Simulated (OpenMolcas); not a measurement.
# BNH4 (SMILES BN) at CISD/ANO-L-MB

What is the energy change on altering one bond length of BNH4 at CISD/ANO-L-MB? 

The calculation is run with OpenMolcas 26.06.

3 further runs of the same task are left out: 3 set aside as unsound or not needed.

### Step 1. The molecule

The species is BNH4 (6 atoms), meant as a singlet with charge 0. As SMILES, `BN`. The shape is that of a PBE0-D4/def2-TZVP optimisation.

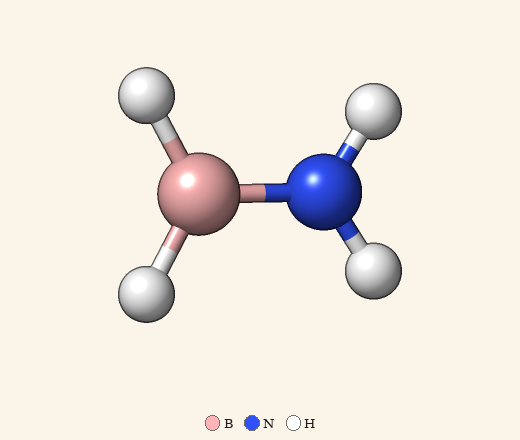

The structure, seen from a chosen angle (boron pink, nitrogen blue, hydrogen white).

### Step 2. A single-point energy at CISD/ANO-L-MB

run.inp reads:

```
* BH4N CISD
&GATEWAY
Coord
6
bohr
B     -0.24226289    -1.28425787    -0.04837699
N      0.27608899     1.28010048     0.02040904
H      0.42670016    -2.58514534     1.67713194
H     -1.34548500    -2.13293388    -1.83152256
H     -0.22979070     2.48253321    -1.36211459
H      1.19430691     2.11913888     1.45754576
Basis = ANO-L-MB
Group = NoSym
&SEWARD
&SCF
PrOrbitals = 0
&MOTRA
Frozen = 2
&GUGA
Electrons = 12
Spin = 1
Inactive = 6
Active = 0
CIAll = 1
&CPF
SDCI
```

Started as:

```sh
$ export MOLCAS_MEM=1860
$ pymolcas run.inp > run.log
```

The log of the run:

```text
--- Start Module: gateway ---

                                              &GATEWAY

                       available to each process: 1.9 GB of memory, 1 thread

++    Symmetry information:
      ---------------------

                    Character Table for C1

                             E
                    a        1  x, y, xy, Rz, z, xz, Ry, yz, Rx, I
--

++    Basis set information:
      ----------------------

      Basis set label: B.ANO-L...2S1P.

      Electronic valence basis set:
      ------------------
      Associated Effective Charge   5.000000 au
      Associated Actual Charge      5.000000 au
      Nuclear Model: Point charge

      Shell  nPrim  nBasis  Cartesian Spherical Contaminant
         s      14       2        X
         p       9       1        X

      Basis set label: N.ANO-L...2S1P.

      Electronic valence basis set:
      ------------------
      Associated Effective Charge   7.000000 au
      Associated Actual Charge      7.000000 au
      Nuclear Model: Point charge

      Shell  nPrim  nBasis  Cartesian Spherical Contaminant
         s      14       2        X
         p       9       1        X

      Basis set label: H.ANO-L...1S.

      Electronic valence basis set:
      ------------------
      Associated Effective Charge   1.000000 au
      Associated Actual Charge      1.000000 au
      Nuclear Model: Point charge

      Shell  nPrim  nBasis  Cartesian Spherical Contaminant
         s       8       1        X
--

++    Molecular structure info:
      -------------------------

                    ************************************************
                    **** Cartesian Coordinates / bohr, angstrom ****
                    ************************************************

     Center  Label                x              y              z                     x              y              z
        1      B1              -0.242263      -1.284258      -0.048377             -0.128200      -0.679600      -0.025600
        2      N2               0.276089       1.280100       0.020409              0.146100       0.677400       0.010800
        3      H3               0.426700      -2.585145       1.677132              0.225800      -1.368000       0.887500
        4      H4              -1.345485      -2.132934      -1.831523             -0.712000      -1.128700      -0.969200
        5      H5              -0.229791       2.482533      -1.362115             -0.121600       1.313700      -0.720800
        6      H6               1.194307       2.119139       1.457546              0.632000       1.121400       0.771300

                    ***************************************
                    *    InterNuclear Distances / bohr    *
                    ***************************************

               1 B1            2 N2            3 H3            4 H4            5 H5            6 H6
    1 B1       0.000000
    2 N2       2.617127        0.000000
    3 H3       2.262123        4.208033        0.000000
    4 H4       2.262069        4.208082        3.956740        0.000000
    5 H5       3.989333        1.900824        5.945533        4.771546        0.000000
    6 H6       3.989316        1.900650        4.771554        5.945472        3.179716        0.000000

                    *******************************************
                    *    InterNuclear Distances / angstrom    *
                    *******************************************

               1 B1            2 N2            3 H3            4 H4            5 H5            6 H6
    1 B1       0.000000
    2 N2       1.384924        0.000000
    3 H3       1.197064        2.226795        0.000000
    4 H4       1.197036        2.226821        2.093817        0.000000
    5 H5       2.111064        1.005873        3.146241        2.524994        0.000000
    6 H6       2.111055        1.005781        2.524998        3.146208        1.682633        0.000000

                    **************************************
                    *    Valence Bond Angles / degree    *
                    **************************************
                          Atom centers                 Phi
                      2 N2       1 B1       3 H3       119.00
                      2 N2       1 B1       4 H4       119.01
                      3 H3       1 B1       4 H4       121.99
                      1 B1       2 N2       5 H5       123.23
                      1 B1       2 N2       6 H6       123.24
                      5 H5       2 N2       6 H6       113.53

           ***************************************************************
           *              Valence Dihedral Angles / degree               *
           ***************************************************************
                    Atom centers                       Phi1     Phi2     Theta
           3 H3       1 B1       2 N2       5 H5        119.00   123.23   180.00
           3 H3       1 B1       2 N2       6 H6        119.00   123.24    -0.01
           4 H4       1 B1       2 N2       5 H5        119.01   123.23     0.01
           4 H4       1 B1       2 N2       6 H6        119.01   123.24   180.00
--

            Nuclear Potential Energy             32.31609305 au

--- Stop Module: gateway /rc=_RC_ALL_IS_WELL_ ---

--- Start Module: seward ---

                                              &SEWARD

                       available to each process: 1.9 GB of memory, 1 thread

[... 43 lines left out ...]
      Nuclear repulsion energy =   32.31609305
[... 40 lines left out ...]
++ Convergence information
                                   SCF        iterations: Energy and convergence statistics
[... 13 lines left out ...]
       Convergence after   9 Iterations
[... 3 lines left out ...]
 *                                             SCF/KS-DFT Program, Final results                                             *
 *                                                       Final Results                                                       *
[... 60 lines left out ...]
      Dipole Moment (debye):
[... 19 lines left out ...]
      *** WARNING: Default frozen orbitals is overwritten by user input.
[... 18 lines left out ...]
      Nuclear repulsion energy =   32.31609305
[... 104 lines left out ...]
      Nuclear repulsion energy =   32.31609305
[... 1 line left out ...]
      This is an  S D C I  calculation

      ONE-ELECTRON BASIS:
      ----------------------------

      Symmetry species                                   1

      Orbitals pre-frozen in MOTRA               2       2
      Orbitals used by this program             12      12
      Pre-deleted in MOTRA                       0       0
      Sum: No. of basis functions               14      14

      ORBITAL SPECIFICATION:
      -------------------------------

      Orbitals frozen here                       0       0
      Inactive orbitals                          6       6
      Active orbitals                            0       0
      Additional valence orbitals                0       0
      Virtual orbitals                           6       6
      Orbitals deleted here                      0       0
      Sum: Total no. of orbitals                12      12

      WAVE FUNCTION SPECIFICATION:
      ----------------------------

      Number of electrons in CI                 12
      Internal orbitals in CI                    6
      External orbitals in CI                    6
      Number of irreps                           1
      Spin quantum number                      0.0
      State symmetry                             1

      REFERENCE STATE:
      ------------------------------

      Number of reference states                 1
      One closed shell reference state

      OPTIONS:
      --------

      Print parameter                            5
      Pulay diagonalization
      First order interacting space

      INTERNAL CONFIGURATIONS

      NUMBER OF VALENCE STATES               1
      NUMBER OF DOUBLET COUPLED SINGLES      6
      NUMBER OF TRIPLET COUPLED DOUBLES     15
      NUMBER OF SINGLET COUPLED DOUBLES     21

      FULL-SPACE CONFIGURATIONS (FORMAL)

      NUMBER OF VALENCE STATES               1
      NUMBER OF DOUBLET COUPLED SINGLES     36
      NUMBER OF TRIPLET COUPLED DOUBLES    225
      NUMBER OF SINGLET COUPLED DOUBLES    441

      FULL-SPACE CONFIGURATIONS (REAL)

      NUMBER OF VALENCE STATES               1
      NUMBER OF DOUBLET COUPLED SINGLES     36
      NUMBER OF TRIPLET COUPLED DOUBLES    225
      NUMBER OF SINGLET COUPLED DOUBLES    441

      FORMAL NUMBER OF CONFIGURATIONS     703
        REAL NUMBER OF CONFIGURATIONS     703
  NUMBER OF TWO-ELECTRON INTEGRALS:                 3081

      STATISTICS FOR INTEGRALS, FIRST ENTRY 10**3-10**4

               0         0         0         0        96
             544       341       143       740       534
             557       108        17         0         0
               0         0         0         0         0

      REFERENCE ENERGY      -81.30351331
  ITER      TOTAL ENERGY          CORR ENERGY           DECREASE
   1         -81.30351331           0.00000000         -81.30351331
   2         -81.40091347          -0.09740017          -0.09740017
   3         -81.40687112          -0.10335781          -0.00595764
[... 4 lines of this table left out ...]
   8         -81.40776089          -0.10424758          -0.00000013

     CALCULATION CONVERGED

     FINAL CI ENERGY           -81.40776089
     FINAL CORRELATION ENERGY   -0.10424758  REFERENCE ENERGY     -81.30351331
     DAVIDSON CORR. ENERGY     -81.41434577
     DAVIDSON CORRECTION        -0.00658488  C0 =     0.969839
     SUM OF SQUARED CPX(BAR)    0.0594

     FIRST ORDER RELATIVISTIC CORRECTIONS
     MASS-VELOCITY               0.00000000
     1-EL DARWIN CONTACT         0.00000000
     TOTAL REL. CORRECTION       0.00000000
     REL. CI ENERGY            -81.40776089
     REL. CI+Q ENERGY          -81.41434577

      PRINTOUT OF CI-COEFFICIENTS LARGER THAN      0.05

      CONFIGURATION      1   COEFFICIENT  0.969839   REFERENCE

      ORBITALS       0  0  1  2  3  4  5  6
      OCCUPATION     0  0  2  2  2  2  2  2
      SPIN-COUPLING  0  0  3  3  3  3  3  3
      SYMMETRY       0  0  1  1  1  1  1  1

      CONFIGURATION     32   COEFFICIENT  0.071134   DOUBLET

      ORBITALS       0  7  1  2  3  4  5  6
      OCCUPATION     0  1  2  2  2  2  2  1
      SPIN-COUPLING  0  1  3  3  3  3  3  2
      SYMMETRY       0  1  1  1  1  1  1  1

      CONFIGURATION    773   COEFFICIENT -0.059266   SINGLET

      ORBITALS       0 12  1  2  3  4  5  6
      OCCUPATION     0  2  2  2  2  2  1  1
      SPIN-COUPLING  0  3  3  3  3  3  1  2
      SYMMETRY       0  1  1  1  1  1  1  1

++    Molecular orbitals:
      -------------------

      Title:  SDCI natural orbitals

      Molecular orbitals for symmetry species 1: a

          Orbital            1         2         3         4         5         6         7         8         9        10
          Occ. No.          2.0000    2.0000    1.9899    1.9853    1.9848    1.9804    1.9782    1.9721    0.0290    0.0189

        1 B1     1s        -0.0001    0.9998   -0.0726    0.0000    0.0251    0.0364   -0.0000    0.0000    0.0000   -0.0004
[... 12 lines of this table left out ...]
       14 H6     1s        -0.0003   -0.0002    0.0456    0.0327    0.1316    0.2229    0.3599    0.0000   -0.0000   -1.0318

          Orbital           11        12        13        14
          Occ. No.          0.0186    0.0179    0.0131    0.0118

        1 B1     1s        -0.0337    0.2249   -0.0318    0.0000
[... 12 lines of this table left out ...]
       14 H6     1s         0.9645   -0.1505   -0.1913    0.0254
--

++    Molecular charges:
      ------------------

      Mulliken charges per centre and basis function type
      ---------------------------------------------------

                B1      N2      H3      H4      H5      H6
      1s       1.9999  2.0002  0.9764  0.9764  0.6697  0.6697
      2s       0.9294  1.5464  0.0000  0.0000  0.0000  0.0000
      2px      0.5118  1.5408  0.0000  0.0000  0.0000  0.0000
[... 4 lines of this table left out ...]
      N-E      0.0872 -0.7950  0.0236  0.0236  0.3303  0.3303

      Total electronic charge=   16.000000

      Total            charge=    0.000000
--

++    Molecular properties:
      ---------------------

      Dipole Moment (debye):
      Origin of the operator (angstrom)=    0.0227    0.0669   -0.0056
                   X=  5.7214E-01               Y=  2.8322E+00               Z=  7.5897E-02           Total=  2.8904E+00
      Quadrupole Moment (debye*angstrom):
      Origin of the operator (angstrom)=    0.0227    0.0669   -0.0056
                  XX= -2.0073E+01              XY=  1.2414E-01              XZ=  7.7436E-02              YY= -1.9473E+01
                  YZ= -1.1040E-03              ZZ= -1.9991E+01
      In traceless form (debye*angstrom)
                  XX= -3.4136E-01              XY=  1.8621E-01              XZ=  1.1615E-01              YY=  5.5888E-01
                  YZ= -1.6561E-03              ZZ= -2.1752E-01
--

--- Stop Module: cpf /rc=_RC_ALL_IS_WELL_ ---

.##################.
.# Happy landing! #.
.##################.

    Timing: Wall=1.55 User=1.26 System=0.22
```

Run time: 1.8 s. Hardware: 1 thread of Arm Neoverse V1, shared host; peak memory 0.37 GiB.

(Continued in part 2 of 2.)
